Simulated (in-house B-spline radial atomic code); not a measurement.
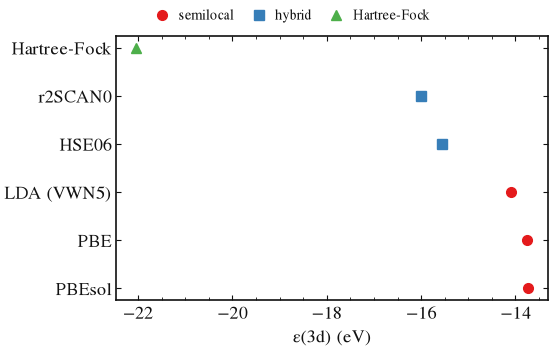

The copper ion Cu⁺ in the configuration [Ar] 3d10. All runs are non-relativistic, spin-polarised and spherical, computed with an in-house B-spline radial code. Hartree-Fock is the average over the configuration. The plot shows the eigenvalue (eV) of the 3d orbital by 6 methods.

Q: Rank the methods.

A: The deepest is Hartree-Fock (−22.0) and the shallowest PBEsol (−13.7), a spread of 8.31 eV. In order (eV): Hartree-Fock (−22.0), r2SCAN0 (−16.0), HSE06 (−15.5), LDA (VWN5) (−14.1), PBE (−13.8), PBEsol (−13.7). On the whole, exact exchange removes self-interaction and deepens occupied levels.

Time and hardware: 6 timed runs behind this needed 0.19 to 0.66 s of wall time each (median 0.3 s), on one thread (processor not recorded).
